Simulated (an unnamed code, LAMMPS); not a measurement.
# Charge trapping in glassy 40SiO2-28Al2O3-16Li2O-16SrO (mol %) (85 atoms), part 2 of 4

Aim: add and remove one electron in glassy 40SiO2-28Al2O3-16Li2O-16SrO (mol %) (85 atoms), with atoms held and relaxed, and read trapping energy and localisation.

unnamed code; Kohn-Sham DFT, PBE, PAW (set soft_2), plane waves.

The cell: 10 Si, 14 Al, 8 Li, 4 Sr and 49 O. The quench rate of 6 K/ps is orders of magnitude faster than experiment. The starting topology of bonds comes from the classical model. The Brillouin zone is sampled at Γ only, in a cell whose shortest periodic width is 10 Å.

So far. Step 2 (Single point at the start): The r.m.s. force at the start is 0.70 eV/Å. Step 3 (Relaxation): The relaxation converged after 12 steps, 3.33 eV below its start, with a largest force component of 0.030 eV/Å.

### Step 4. Single point at the relaxed geometry

The electronic structure is read at the final geometry, in a run of its own.

Contents of input.yaml:

```yaml
crystal:
  lattice:
    - [10.3272, 0.0, 0.0]
    - [0.0, 10.3272, 0.0]
    - [0.0, 0.0, 10.3272]
  atoms:
    - { symbol: Si, position: [0.70567, 0.32502, 0.29787] }
    - { symbol: Si, position: [0.90292, 0.54236, 0.92101] }
    - { symbol: Si, position: [0.25582, 0.29868, 0.82333] }
    - { symbol: Si, position: [0.14477, 0.5113, 0.12939] }
    - { symbol: Si, position: [0.26387, 0.71983, 0.96232] }
    - { symbol: Si, position: [0.224, 0.26087, 0.45043] }
    [... 73 atom lines left out ...]
    - { symbol: O, position: [0.44643, 0.42693, 0.18882] }
    - { symbol: O, position: [0.26728, 0.60344, 0.07664] }
    - { symbol: O, position: [0.35483, 0.34272, 0.44111] }
    - { symbol: O, position: [0.83796, 0.25579, 0.3609] }
    - { symbol: O, position: [0.95473, 0.58976, 0.78283] }
    - { symbol: O, position: [0.10104, 0.27113, 0.81618] }
kpoints:
  mp_grid: { grid: [1, 1, 1] }
hamiltonian:
  xc: pbe
scf:
  occupations: { method: fixed }
output:
  forces: true
  stress: true
  populations: true
  dos:
    method: { smearing: { sigma: 0.1 } }
    de: 0.1
    projected: { site_lists: { Al: [Al], Li: [Li], O: [O], Si: [Si], Sr: [Sr] } }
  eigenvalues: true
  write_density: true
  write_potential: true
  volumetric_format: npy
```

Launch:

```
$ dft run input.yaml --threads 4 --pin off --max-ram 8192MiB --backend cpu --events-out ev --progress --plain --runs-dir out
```

Numbers of over 12 decimals in the logs are rounded to 6 here.

The log of the run:

```text
[...]
Crystal: 85 atoms, lattice volume = 1101.407 Å³
Basis set: ecut = 420 eV, 21559 PW (Γ), exchange–correlation on 144×144×144 points (8 copies of the dense FFT grid, shifted against one another)
Bands: 305, of which v1, the nominal top of the filled ones, is band 220 counted from 1 (219 counted from 0)
Symmetry: 1 space group operations
[...]
k-points: 1
[...]
SCF iter   1: F=—  HF=-57615.461680 eV  |F-HF|=—  |Δ(HF+E_count)|=         —  Δρ=1.76e-3  dr2=4.63e-2  ethr=1.77e-3  ⟨swp⟩=5.0  Hψ=1171  notcnv=0  defer=82
[...]
SCF iter   9: F=-57615.476205 eV  HF=-57615.476205 eV  |F-HF|=2.16e-8  |Δ(HF+E_count)|=   5.15e-8  Δρ=1.48e-6  dr2=2.67e-8  ethr=2.27e-11  ⟨swp⟩=22.0  Hψ=3300  notcnv=0
SCF 1 converged in 9 iterations: F = -57615.476205 eV  dr2 = 2.67e-8
[...]
SCF converged after 9 iterations
Free energy (F): -57615.476205 eV
[...]
Internal energy: -57615.476205 eV  (E = F + TS)
E sigma→0 (E₀):  -57615.476205 eV
Fermi energy:    3.738568 eV
[...]
--- Forces (eV/Å), atoms counted from 1 ---
  atom   1  Si    -0.00966960    -0.00128546    -0.00994983
  atom   2  Si    -0.00719566     0.00427560    -0.03054817
  atom   3  Si     0.00096332    -0.00702545    -0.02001203
  atom   4  Si    -0.02348989    -0.00426859     0.00345771
  atom   5  Si    -0.00453475    -0.00810309     0.02242460
  atom   6  Si    -0.00571070     0.00408108     0.01116727
  atom   7  Si    -0.00959317    -0.00286481    -0.00781301
  atom   8  Si    -0.00436119    -0.00056454     0.00043812
  atom   9  Si     0.00428901     0.00351526    -0.00005400
  atom  10  Si    -0.01023682    -0.01131261    -0.01593291
  atom  11  Al    -0.00396376    -0.01561301    -0.00835451
  atom  12  Al    -0.00165415    -0.00603916    -0.00173764
  atom  13  Al    -0.01289133     0.00108993    -0.00186987
  atom  14  Al    -0.00837487     0.00154284    -0.00294284
[...]
atom  84  O      0.01123349     0.01320127     0.00086185
  atom  85  O      0.00402000    -0.00297682    -0.00155640
  max |Σ_I F_I| component: 8.41e-5 eV/Å
--- Stress (GPa, compression-positive) ---
        0.877885      -0.776299      -1.217503
       -0.776306       0.046940      -0.366427
       -1.217510      -0.366435      -0.128310
  P = ⅓ Tr σ = 0.2655 GPa (2.655 kbar)
--- Band table (eV) ---
[...]
--- Löwdin populations: 85 sites ---
  site symbol       q [e]
     0     Si      2.3169
     1     Si      2.3726
     2     Si      2.3991
[...]
84      O      7.0040
  spilling = 0.011064 (of n_electrons = 440.000000)
```

The job ended after 27 s (4 threads of Arm Neoverse N1, shared host; peak memory 1.3 GiB).

The run gave:

- free energy: -57615.4762 eV
- free energy per atom: -677.8291 eV/atom
- SCF cycles: 9
- pressure: 0.2655 GPa
- r.m.s. force component: 0.00723 eV/Å
- longest force: 0.03167 eV/Å
- Fermi energy: 3.739 eV
- gap (highest filled to lowest empty level): 3.819 eV
- spilling of the projection: 0.01106

Löwdin charges by element (they lack the spilled electrons, 0.057 e an atom on average):

| element | coordination | atoms | mean charge (e) | spread | least | most |
| --- | --- | --- | --- | --- | --- | --- |
| Al | all | 14 | 1.28 | 0.0373 | 1.20 | 1.33 |
| Li | all | 8 | 0.822 | 0.0158 | 0.796 | 0.842 |
| O | all | 49 | -0.892 | 0.0607 | -1.09 | -0.785 |
| Si | all | 10 | 1.67 | 0.0356 | 1.60 | 1.71 |
| Sr | all | 4 | 1.86 | 0.0113 | 1.84 | 1.87 |

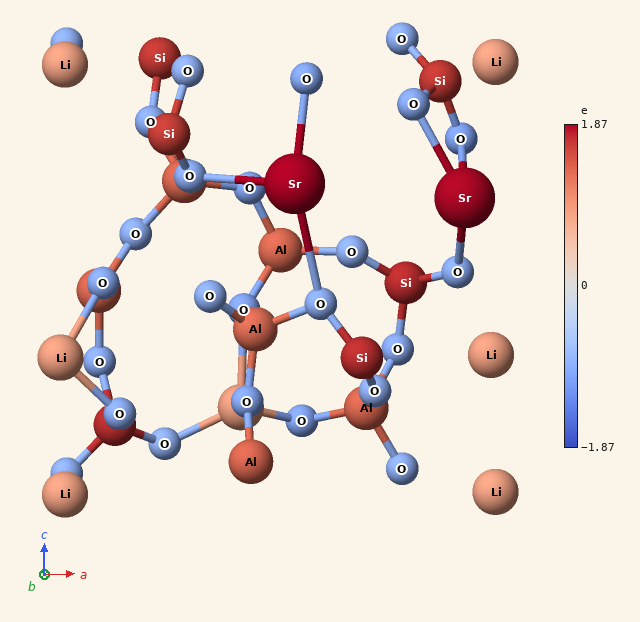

Atoms coloured by Löwdin charge. Drawn is a slice 5 Å thick, seen along the normal of the ac plane. Bonds to atoms that aren't drawn are left out.

Density of states as counts of states in windows of 1 eV (from the Fermi level), total and the larger projections:

| from (eV) | to (eV) | total | O p | O s | Sr p |
| --- | --- | --- | --- | --- | --- |
| -18 | -17 | 41.4 | 0.3 | 32.0 | 0.6 |
| -17 | -16 | 30.0 | 0.2 | 23.1 | 1.4 |
| -16 | -15 | 12.3 | 0.1 | 3.2 | 8.4 |
| -15 | -14 | 14.8 | 0.3 | 1.3 | 13.0 |
| -14 | -9 | 0.0 | 0.0 | 0.0 | 0.0 |
| -9 | -8 | 4.0 | 2.7 | 0.2 | 0.0 |
| -8 | -7 | 8.0 | 5.5 | 0.5 | 0.0 |
| -7 | -6 | 11.0 | 7.9 | 0.5 | 0.0 |
| -6 | -5 | 22.8 | 17.4 | 0.4 | 0.0 |
| -5 | -4 | 32.3 | 25.3 | 0.9 | 0.0 |
| -4 | -3 | 46.7 | 38.7 | 1.2 | 0.1 |
| -3 | -2 | 56.4 | 50.7 | 0.8 | 0.1 |
| -2 | -1 | 67.5 | 63.7 | 0.5 | 0.1 |
| -1 | 0 | 43.9 | 42.2 | 0.2 | 0.0 |
| 0 | 1 | 1.3 | 1.3 | 0.0 | 0.0 |
| 1 | 3 | 0.0 | 0.0 | 0.0 | 0.0 |
| 3 | 4 | 2.0 | 0.0 | 0.5 | 0.0 |
| 4 | 5 | 2.0 | 0.1 | 0.2 | 0.0 |

With fixed occupations the program's Fermi level is the highest filled level; weight inside the gap is the broadening of levels at its edges.

Between -26 and -18 eV lie 24 more states.

The stored curve holds about 416 of the 440 electrons; the rest, give or take the few that broadening carries across the Fermi level, lie in deeper levels below its range.

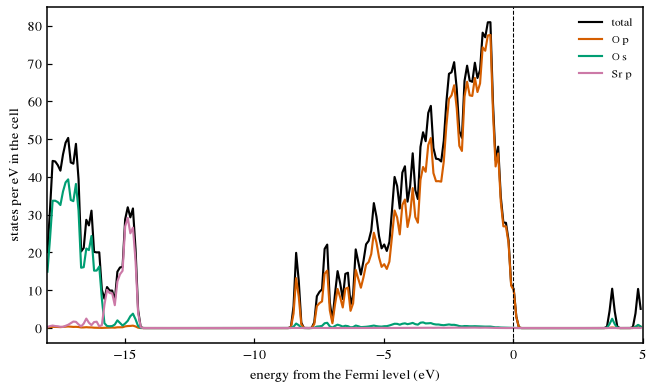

Total and projected density of states, with the broadening of the input.

The levels nearest the highest filled one (over half full), pooled over k-points and spins:

| level less the highest filled one (eV) | occupation |
| --- | --- |
| -0.438 | 2 |
| -0.395 | 2 |
| -0.302 | 2 |
| -0.217 | 2 |
| -0.196 | 2 |
| 0 | 2 |
| 3.82 | 0 |
| 4.83 | 0 |
| 5.56 | 0 |
| 5.63 | 0 |
| 5.76 | 0 |
| 5.94 | 0 |

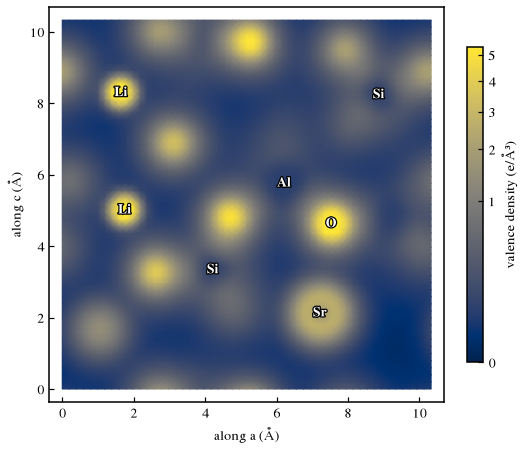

Valence density in the ac plane at fractional y = 0.313, with atoms of Si and Al and Li and Sr and O within 0.2 Å of it. It is the smooth field of the valence electrons, not physical close to the nuclei. The map starts off the cell's origin, so that atoms lie inside it. The colour scale is stretched toward low values.

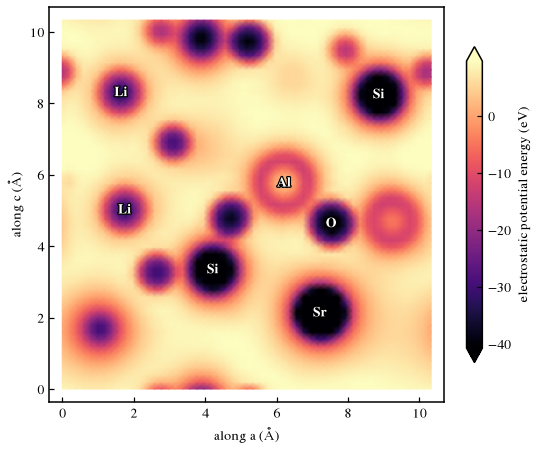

Electrostatic potential energy in the ac plane at fractional y = 0.313, with atoms of Si and Al and Li and Sr and O within 0.2 Å of it. With pseudopotentials it is smooth inside the atoms' cores, unlike the true potential. The map starts off the cell's origin, so that atoms lie inside it.

Between filled and empty levels lie 3.82 eV (at Γ alone); a semilocal functional tends to put such gaps too low. In a disordered cell it changes from sample to sample, and tail or defect levels can set it. Mean Löwdin charges: Al +1.28, Li +0.82, O -0.89, Si +1.67, Sr +1.86 e (they miss 1.1 % of the electrons, so they add up to more than the cell's charge).

### Step 5. An extra electron, atoms held

The electron count changes by one with the atoms held: a vertical process, on a uniform background, with spin and a narrow Fermi–Dirac smearing. Its energy against the neutral cell hangs on the program's zero of potential.

input.yaml, the sections that differ from step 4:

```yaml
crystal:
  lattice:
    - [10.3272, 0.0, 0.0]
    - [0.0, 10.3272, 0.0]
    - [0.0, 0.0, 10.3272]
  atoms:
    [... the 85 atom lines of step 4 ...]
total_charge: -1
scf:
  occupations: { method: fermi_dirac, width: 0.01 }
  lower_state_search: "off"
magnetization:
  spin_polarized: true
  initial_magnetization: 1
# kpoints, hamiltonian, output: as in step 4
```

The log of the run:

```text
[...]
Crystal: 85 atoms, lattice volume = 1101.407 Å³
Basis set: ecut = 420 eV, 21559 PW (Γ), exchange–correlation on 144×144×144 points (8 copies of the dense FFT grid, shifted against one another)
Bands: 306, of which v1, the nominal top of the filled ones, is band 221 counted from 1 (220 counted from 0)
Symmetry: 1 space group operations
[...]
k-points: 1
[...]
Starting moments: Σ|m| = 1 μB on 85 of 85 sites
[...]
SCF iter   1: F=—  HF=-57646.143451 eV  |F-HF|=—  |Δ(HF+E_count)|=         —  Δρ=4.77e-2 (↑4.68e-2 ↓4.77e-2)  dr2=1.24e2  dr2_m=3.32e-2  M=1.000 μB ∫|m|=1.006 μB  β_m=1.00  ethr=3.10e-3  ⟨swp⟩=9.0  Hψ=3192  notcnv=0  defer=134
[...]
spin=Collinear: Resta preconditioning applied to the charge; magnetization (m = ρ↑ − ρ↓) channel mixes plain (no charge-response kernel on spin).
SCF iter   2: F=—  HF=-57620.470341 eV  |F-HF|=—  |Δ(HF+E_count)|=         —  Δρ=2.46e-2 (↑2.46e-2 ↓2.46e-2)  dr2=4.24e1  dr2_m=4.75e-3  M=1.000 μB ∫|m|=1.036 μB  β_m=0.30  ethr=3.10e-3  ⟨swp⟩=3.0  Hψ=1110  notcnv=0  defer=160
[...]
SCF iter   8: F=—  HF=-57607.977320 eV  |F-HF|=—  |Δ(HF+E_count)|=   7.12e-3  Δρ=3.81e-4 (↑3.81e-4 ↓3.70e-4)  dr2=4.23e-3  dr2_m=4.71e-4  M=0.999 μB ∫|m|=1.032 μB  β_m=0.30  ethr=2.89e-6  ⟨swp⟩=2.5  Hψ=905  notcnv=0  defer=161
[...]
spin-set hold released at iteration 8 (site moments contracting): the magnetisation degrees of freedom join the quasi-Newton model from the next iteration; the mixer history was flushed
SCF iter   9: F=—  HF=-57607.979363 eV  |F-HF|=—  |Δ(HF+E_count)|=   2.04e-3  Δρ=2.89e-4 (↑2.89e-4 ↓2.71e-4)  dr2=2.67e-3  dr2_m=2.69e-4  M=0.999 μB ∫|m|=1.033 μB  β_m=0.65  ethr=9.59e-7  ⟨swp⟩=2.5  Hψ=615  notcnv=0  defer=161
[...]
SCF iter  17: F=-57607.985110 eV  HF=-57607.985110 eV  |F-HF|=3.30e-9  |Δ(HF+E_count)|=   2.35e-8  Δρ=3.75e-7 (↑3.75e-7 ↓3.33e-7)  dr2=9.66e-9  dr2_m=4.24e-11  M=0.998 μB ∫|m|=1.038 μB  ethr=9.40e-12  ⟨swp⟩=6.0  Hψ=3432  notcnv=0
SCF 1 converged in 17 iterations: F = -57607.985110 eV  dr2 = 9.66e-9
[...]
SCF converged after 17 iterations
Magnetization: 0.9982 μB (220.9991 up, 220.0009 down)
Absolute magnetization: 1.0387 μB (∫|ρ↑−ρ↓|, with the PAW one-centre terms)
[...]
Per-site moments (μB) at R_I (Å): [(0.000846024, 0.670962), (0.00125409, 0.660229), (0.000828654, 0.667897), (0.00172196, 0.667547), (0.000866727, 0.668248), [...]
Free energy (F): -57607.985110 eV
[...]
Internal energy: -57607.984964 eV  (E = F + TS)
E sigma→0 (E₀):  -57607.985037 eV
Entropy (-TS):   -0.000146 eV (-0.002 meV/atom)
Fermi energy:    7.504033 eV
[...]
--- Forces (eV/Å), atoms counted from 1 ---
  atom   1  Si    -0.00700506     0.01073081     0.21881955
  atom   2  Si    -0.08993115    -0.16293716    -0.20048943
  atom   3  Si    -0.04121205     0.01942485    -0.11626908
  atom   4  Si    -0.06942720     0.04110469     0.03678189
  atom   5  Si    -0.00718133     0.00606972     0.03883910
  atom   6  Si    -0.08261925     0.12753073     0.08368425
  atom   7  Si    -0.04001013     0.25138886    -0.02503647
  atom   8  Si    -0.00724997    -0.13451540     0.08655647
  atom   9  Si     0.02860697     0.12030594     0.01359543
  atom  10  Si     0.00769947     0.05946038     0.08142921
  atom  11  Al    -0.05889165    -0.09338199    -0.07516106
  atom  12  Al     0.01523259    -0.07293848    -0.01820514
  atom  13  Al    -0.01176453     0.14566700     0.13501565
  atom  14  Al     0.05175815    -0.01702368     0.08727681
[...]
atom  84  O      0.01942892     0.16672586     0.09857792
  atom  85  O      0.05347313    -0.07963502     0.09895119
  max |Σ_I F_I| component: 8.10e-5 eV/Å
--- Stress (GPa, compression-positive) ---
        0.752715      -0.756969      -1.132451
       -0.756976       0.107388      -0.367986
       -1.132458      -0.367993       0.036977
  P = ⅓ Tr σ = 0.2990 GPa (2.990 kbar)
--- Band table (eV) ---
[...]
--- Löwdin populations: 85 sites ---
  site symbol       q [e]    m [muB]
     0     Si      2.3227     0.0044
     1     Si      2.3799     0.0043
     2     Si      2.4038     0.0033
[...]
84      O      7.0079     0.0055
  spilling = 0.011222 (of n_electrons = 441.000000)
```

Run time: 72 s. Hardware: 4 threads; peak memory 2.1 GiB; 4.7 min of CPU time.

An extra electron, atoms held: the energy stands 7.49 eV above that of the reference, with a moment of 1.00 μB.

The levels nearest the highest filled one (over half full), pooled over k-points and spins:

| level less the highest filled one (eV) | occupation |
| --- | --- |
| -3.91 | 1 |
| -3.78 | 1 |
| -3.78 | 1 |
| 0 | 0.999 |
| 0.140 | 0.001 |
| 0.931 | 0 |
| 1.31 | 0 |
| 1.74 | 0 |

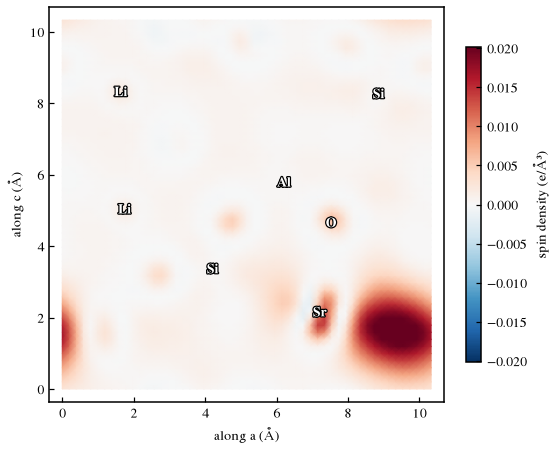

Spin density in the ac plane at fractional y = 0.313, with atoms of Si and Al and Li and Sr and O within 0.2 Å of it. The map starts off the cell's origin, so that atoms lie inside it.

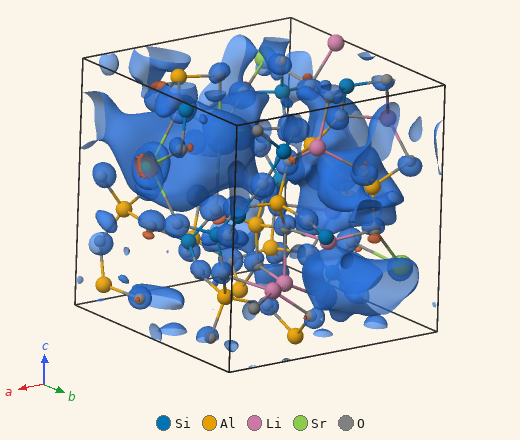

Surfaces of spin density = ±0.0015 e/Å³, which hold about 50 % of the integral of its size. The two colours are the two signs.

### Step 6. An extra electron, atoms relaxed

The atoms now respond to the charge; the energy gained comes from screening by the atoms, from trapping if the charge localises, and from any strain left in the reference.

input.yaml, the sections that differ from step 5:

```yaml
output:
  forces: true
relax:
  f_tol: 0.05
  max_steps: 90
# crystal, total_charge, kpoints, hamiltonian, scf, magnetization: as in step 5
```

The log of the run:

```text
[...]
Crystal: 85 atoms, lattice volume = 1101.407 Å³
Basis set: ecut = 420 eV, 21559 PW (Γ), exchange–correlation on 144×144×144 points (8 copies of the dense FFT grid, shifted against one another)
Bands: 306, of which v1, the nominal top of the filled ones, is band 221 counted from 1 (220 counted from 0)
Symmetry: 1 space group operations
[...]
k-points: 1
[...]
Starting moments: Σ|m| = 1 μB on 85 of 85 sites
[...]
SCF iter   1: F=—  HF=-57646.143451 eV  |F-HF|=—  |Δ(HF+E_count)|=         —  Δρ=4.77e-2 (↑4.68e-2 ↓4.77e-2)  dr2=1.24e2  dr2_m=3.32e-2  M=1.000 μB ∫|m|=1.006 μB  β_m=1.00  ethr=3.10e-3  ⟨swp⟩=9.0  Hψ=3192  notcnv=0  defer=134
[...]
SCF iter   2: F=—  HF=-57620.470355 eV  |F-HF|=—  |Δ(HF+E_count)|=         —  Δρ=2.46e-2 (↑2.46e-2 ↓2.46e-2)  dr2=4.24e1  dr2_m=4.75e-3  M=1.000 μB ∫|m|=1.036 μB  β_m=0.30  ethr=3.10e-3  ⟨swp⟩=3.0  Hψ=1110  notcnv=0  defer=160
[...]
SCF iter   8: F=—  HF=-57607.978933 eV  |F-HF|=—  |Δ(HF+E_count)|=   8.71e-3  Δρ=3.81e-4 (↑3.81e-4 ↓3.70e-4)  dr2=4.23e-3  dr2_m=4.71e-4  M=0.999 μB ∫|m|=1.032 μB  β_m=0.30  ethr=2.89e-6  ⟨swp⟩=2.5  Hψ=989  notcnv=0  defer=161
[...]
SCF iter  13: F=-57607.985105 eV  HF=-57607.985107 eV  |F-HF|=2.18e-6  |Δ(HF+E_count)|=   1.15e-5  Δρ=1.40e-5 (↑1.40e-5 ↓1.20e-5)  dr2=9.94e-6  dr2_m=1.17e-7  M=0.998 μB ∫|m|=1.038 μB  ethr=4.22e-9  ⟨swp⟩=1.0  Hψ=1439  notcnv=0
SCF 1 converged in 13 iterations: F = -57607.985105 eV  dr2 = 9.94e-6
[...]
relax step   1: F+E_penalty+E_count = -57607.98510473 eV  Δ(F+E_penalty+E_count) = +0.000e0 eV  max|allowed force component| = 3.093e-1 eV/Å  Δτ_max = 0.0000 Å  (13 SCF iters, dr2 threshold 6.25e-5 eV, accepted)
[...]
relax step   2: F+E_penalty+E_count = -57608.00601186 eV  Δ(F+E_penalty+E_count) = -2.091e-2 eV  max|allowed force component| = 3.480e-1 eV/Å  Δτ_max = 0.1685 Å  (7 SCF iters, dr2 threshold 5.98e-6 eV, accepted)
[...]
relax step   3: F+E_penalty+E_count = -57608.03333080 eV  Δ(F+E_penalty+E_count) = -2.732e-2 eV  max|allowed force component| = 1.779e-1 eV/Å  Δτ_max = 0.0709 Å  (7 SCF iters, dr2 threshold 7.57e-6 eV, accepted)
[...]
relax step   4: F+E_penalty+E_count = -57607.79992426 eV  Δ(F+E_penalty+E_count) = +2.334e-1 eV  max|allowed force component| = 9.847e-1 eV/Å  Δτ_max = 0.2000 Å  (8 SCF iters, dr2 threshold 8.27e-6 eV, rejected (line search))
[...]
relax step   5: F+E_penalty+E_count = -57608.04397644 eV  Δ(F+E_penalty+E_count) = -1.065e-2 eV  max|allowed force component| = 1.597e-1 eV/Å  Δτ_max = 0.0696 Å  (11 SCF iters, accepted)
[...]
relax step   6: F+E_penalty+E_count = -57608.05564745 eV  Δ(F+E_penalty+E_count) = -1.167e-2 eV  max|allowed force component| = 6.569e-2 eV/Å  Δτ_max = 0.0607 Å  (6 SCF iters, dr2 threshold 6.67e-6 eV, accepted)
[...]
relax step   7: F+E_penalty+E_count = -57608.05682881 eV  Δ(F+E_penalty+E_count) = -1.181e-3 eV  max|allowed force component| = 3.307e-2 eV/Å  Δτ_max = 0.0072 Å  (6 SCF iters, accepted)
SCF converged after 6 iterations
Magnetization: 1.0000 μB (221.0000 up, 220.0000 down)
Absolute magnetization: 1.0387 μB (∫|ρ↑−ρ↓|, with the PAW one-centre terms)
[...]
Per-site moments (μB) at R_I (Å): [(0.000642248, 0.671596), (0.00115434, 0.659225), (0.000586127, 0.669513), (0.00116762, 0.667939), (0.000594965, 0.667666), [...]
Free energy (F): -57608.056829 eV
[...]
Internal energy: -57608.056828 eV  (E = F + TS)
E sigma→0 (E₀):  -57608.056828 eV
Entropy (-TS):   -0.000001 eV (-0.000 meV/atom)
Fermi energy:    7.432629 eV
[...]
Σ components = -57608.056829   (vs F -57608.056829, Δ=0.00e0)
--- Forces (eV/Å), atoms counted from 1 ---
  atom   1  Si     0.00047773    -0.00225110     0.01283090
  atom   2  Si    -0.01109817    -0.00894634     0.01446878
  atom   3  Si    -0.02101837    -0.00495786     0.02305164
  atom   4  Si     0.00077014    -0.01685422     0.01505514
[...]
atom  85  O      0.00709535     0.00367786    -0.00081811
  max |Σ_I F_I| component: 2.73e-4 eV/Å
--- Relaxed structure (7 steps of the walk, 6 accepted, 0 SCFs on fresh bases) ---
  F+E_penalty+E_count = -57608.05682881 eV   max|allowed force component| = 3.307e-2 eV/Å
  atoms:
    - { symbol: Si, position: [0.705612, 0.324657, 0.295697] }
    - { symbol: Si, position: [0.903697, 0.545704, 0.923789] }
    - { symbol: Si, position: [0.255527, 0.297897, 0.822638] }
    - { symbol: Si, position: [0.145982, 0.511818, 0.130716] }
[...]
- { symbol: O, position: [0.100340, 0.270789, 0.817224] }
```

Elapsed: 3.4 min, on 4 threads; peak memory 2.1 GiB.

The relaxation converged after 7 steps, 0.0717 eV below its start, with a largest force component of 0.033 eV/Å.

An extra electron, atoms relaxed: the energy stands 7.42 eV above that of the reference, with a moment of 1.00 μB.

[end of part 2 of 4]

[Logs are printed without paths, hosts, clocks, repeated set-up lines and the standing remarks that a program may print on its own settings, such as how far it seeks lower states.]

[Hosts, paths, dates, database ids (printed as entryN), source tags and the programs' standing remarks are cut or masked in the printed files.]
